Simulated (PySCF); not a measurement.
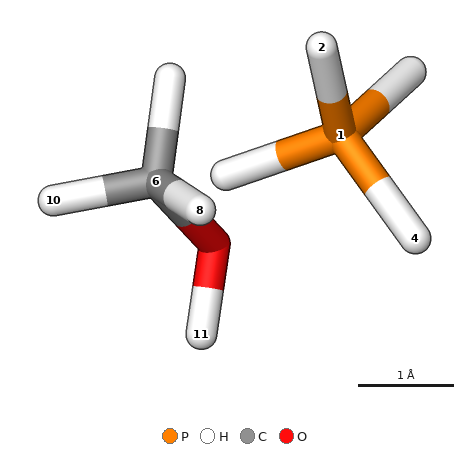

Figure 1. The structure (stick view, seen at a tilt; atoms are numbered from 1 in the order of the input). Bond lengths as drawn: C–H 1.10 Å, C–O 1.43 Å, H–O 0.96 Å and H–P 1.40 to 1.41 Å.

**Run report: CH8OP (charge +1), excited-state calculation**

The run: excited-state calculation of CH8OP, charge +1, SMILES [PH4+].CO. Method and program: TDDFT CAM-B3LYP/def2-SVPD, vertical, gas phase, core orbitals frozen in the response (PySCF 2.14.0).

The geometry comes from this level: PBE0-D3(BJ)/def2-SVPD.

**Input**
```
{"job": {"kind": "uv", "xc": "CAM-B3LYP", "basis": "def2-SVPD", "nstates": 6, "ntriplets": 2}, "charge": 1, "multiplicity": 1, "parts": [{"atoms": "0-4", "charge": 1, "multiplicity": 1}, {"atoms": "5-10", "charge": 0, "multiplicity": 1}]}
P      0.013176     0.173083     0.221845
H      0.166951     0.042390     1.609769
H     -0.412012    -1.085063    -0.260505
H     -0.991177     1.095507    -0.105478
H      1.227407     0.468661    -0.414499
C      1.294367     2.625855     2.464530
O      0.795004     2.404595     1.147369
H      0.625615     3.283576     3.036610
H      1.343935     1.651547     2.968217
H      2.306518     3.052047     2.436346
H      0.771742     3.236581     0.664112
```

The first line tells a small driver script what to run in PySCF; the rest is the geometry in Å.

Launch command:
```bash
OMP_NUM_THREADS=1 python <driver script> task.json out
```

**The program's output**
```
coarse grid: 8760 points
cycle   1  E = -458.8376056582  dE =  2.052e-01  |g| = 5.455e-01  |ddm| = 3.426e+00
cycle   2  E = -458.8269343285  dE =  1.067e-02  |g| = 6.524e-01  |ddm| = 1.065e+00
cycle   3  E = -458.9032657076  dE = -7.633e-02  |g| = 5.979e-02  |ddm| = 4.649e-01
cycle   4  E = -458.9040589226  dE = -7.932e-04  |g| = 1.304e-02  |ddm| = 1.361e-01
cycle   5  E = -458.9041055426  dE = -4.662e-05  |g| = 1.542e-03  |ddm| = 4.190e-02
cycle   6  E = -458.9041065257  dE = -9.831e-07  |g| = 3.912e-04  |ddm| = 4.329e-03
final grid: 77320 points
cycle   7  E = -458.9668623921  dE = -1.531e-05  |g| = 2.200e-03  |ddm| = 2.838e-02
cycle   8  E = -458.9668628343  dE = -4.422e-07  |g| = 1.844e-03  |ddm| = 5.243e-03
cycle   9  E = -458.9668636263  dE = -7.920e-07  |g| = 1.582e-04  |ddm| = 2.028e-03
cycle  10  E = -458.9668636288  dE = -2.478e-09  |g| = 1.400e-04  |ddm| = 2.275e-04
cycle  11  E = -458.9668636324  dE = -3.649e-09  |g| = 1.066e-05  |ddm| = 9.090e-05
cycle  12  E = -458.9668636324  dE = -3.774e-11  |g| = 1.910e-06  |ddm| = 1.584e-05
converged SCF energy = -458.9668636324

Static polarisability (au): isotropic 42.167, principal 37.206 39.301 49.994

Singlet excitations
state   eV       nm        f      main configurations
  1   7.2545    170.9   0.00001   H->L 0.88
  2   7.6440    162.2   0.00002   H->L+1 0.89
  3   7.6806    161.4   0.00456   H->L+2 0.78, H->L+3 0.10, H->L+1 0.09
  4   7.7877    159.2   0.00318   H->L+3 0.71, H->L+2 0.14
  5   8.7776    141.3   0.01499   H-1->L 0.88
  6   9.0379    137.2   0.00296   H-1->L+1 0.88

Triplet excitations (Tamm-Dancoff, eV): 7.1129 7.4353

== part 1 alone, relaxed ==
coarse grid: 4104 points
cycle   1  E = -343.2813733516  dE =  1.340e-01  |g| = 2.342e-01  |ddm| = 1.795e+00
cycle   2  E = -343.3013565874  dE = -1.998e-02  |g| = 1.089e-01  |ddm| = 6.262e-01
cycle   3  E = -343.3048174419  dE = -3.461e-03  |g| = 1.198e-02  |ddm| = 3.353e-01
cycle   4  E = -343.3048663310  dE = -4.889e-05  |g| = 1.611e-03  |ddm| = 2.727e-02
cycle   5  E = -343.3048677677  dE = -1.437e-06  |g| = 1.325e-04  |ddm| = 6.213e-03
final grid: 33416 points
cycle   6  E = -343.3423984229  dE = -9.788e-07  |g| = 2.010e-04  |ddm| = 9.491e-03
cycle   7  E = -343.3423984379  dE = -1.502e-08  |g| = 2.916e-05  |ddm| = 5.878e-04
cycle   8  E = -343.3423984385  dE = -6.438e-10  |g| = 5.573e-06  |ddm| = 7.705e-05
converged SCF energy = -343.3423984385

Static polarisability (au): isotropic 20.996, principal 20.996 20.996 20.996

Singlet excitations
state   eV       nm        f      main configurations
  1  11.2327    110.4   0.00000   H-1->L 0.45, H->L+1 0.44
  2  11.2328    110.4   0.00000   H-2->L 0.37, H->L+2 0.27, H-1->L+2 0.22
  3  11.2328    110.4   0.00000   H-2->L+1 0.37, H-1->L+2 0.28, H->L+2 0.20
  4  11.4908    107.9   0.00000   H-1->L+1 0.21, H-1->L 0.15, H-2->L 0.13
  5  11.4909    107.9   0.00000   H->L+2 0.31, H-2->L 0.22, H-2->L+1 0.19
  6  12.1529    102.0   0.02540   H->L+3 0.76

Triplet excitations (Tamm-Dancoff, eV): 9.9680 10.0629

== part 2 alone, relaxed ==
coarse grid: 4656 points
cycle   1  E = -115.5122621386  dE =  5.162e-02  |g| = 5.488e-01  |ddm| = 2.476e+00
cycle   2  E = -115.4792069836  dE =  3.306e-02  |g| = 7.110e-01  |ddm| = 8.289e-01
cycle   3  E = -115.5699831863  dE = -9.078e-02  |g| = 3.028e-02  |ddm| = 4.304e-01
cycle   4  E = -115.5701543335  dE = -1.711e-04  |g| = 5.102e-03  |ddm| = 3.454e-02
cycle   5  E = -115.5701607549  dE = -6.421e-06  |g| = 1.371e-03  |ddm| = 7.523e-03
final grid: 43904 points
cycle   6  E = -115.5955587081  dE = -1.208e-05  |g| = 1.328e-03  |ddm| = 2.051e-02
cycle   7  E = -115.5955588107  dE = -1.026e-07  |g| = 1.235e-03  |ddm| = 3.062e-03
cycle   8  E = -115.5955590994  dE = -2.887e-07  |g| = 2.135e-04  |ddm| = 1.012e-03
cycle   9  E = -115.5955591068  dE = -7.449e-09  |g| = 9.318e-05  |ddm| = 2.272e-04
cycle  10  E = -115.5955591088  dE = -1.972e-09  |g| = 1.126e-05  |ddm| = 9.406e-05
cycle  11  E = -115.5955591088  dE = -4.559e-11  |g| = 1.975e-06  |ddm| = 1.498e-05
converged SCF energy = -115.5955591088

Static polarisability (au): isotropic 20.899, principal 19.737 20.237 22.724

Singlet excitations
state   eV       nm        f      main configurations
  1   6.9067    179.5   0.00225   H->L 0.92
  2   8.2675    150.0   0.03797   H->L+1 0.92
  3   8.6080    144.0   0.00209   H-1->L 0.93
  4   9.2366    134.2   0.01415   H->L+3 0.94
  5   9.3020    133.3   0.06467   H->L+2 0.96
  6   9.7529    127.1   0.06439   H-1->L+1 0.92

Triplet excitations (Tamm-Dancoff, eV): 6.5758 8.0001
```

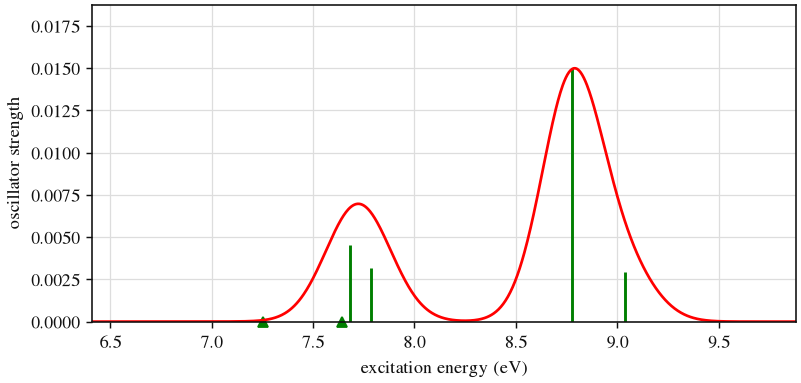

Figure 2. Computed excitations as sticks (degenerate states added up, dark ones marked on the axis), with a Gaussian envelope of 0.35 eV full width at half maximum, scaled to the tallest. Of the 6 states the lowest lies at 7.25 eV (f = 0.000); the strongest line is at 8.78 eV, or 141 nm (f = 0.015).

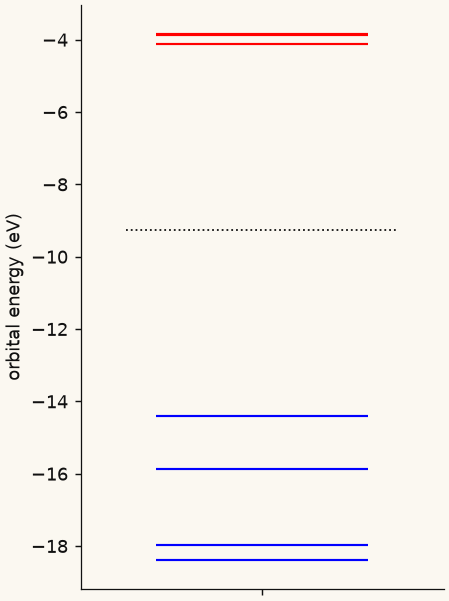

Figure 3. Orbital energies near the frontier; the dotted line parts filled from empty levels, and levels within 0.02 eV of each other stand side by side. Highest filled −14.39 eV, lowest empty −4.12 eV, 10.27 eV apart.

**Summary**

- outcome: converged
- total energy: −458.966864 hartree
- HOMO: −14.39 eV
- LUMO: −4.12 eV
- mean polarisability: 42.17 a.u.
- lowest singlet excitation: 7.25 eV
- hardware: 1 CPU thread, shared host
- wall time: 7 s
- peak memory: 0.62 GiB

Hardware used: one thread of AMD EPYC 9R45. The machine was shared with other jobs.
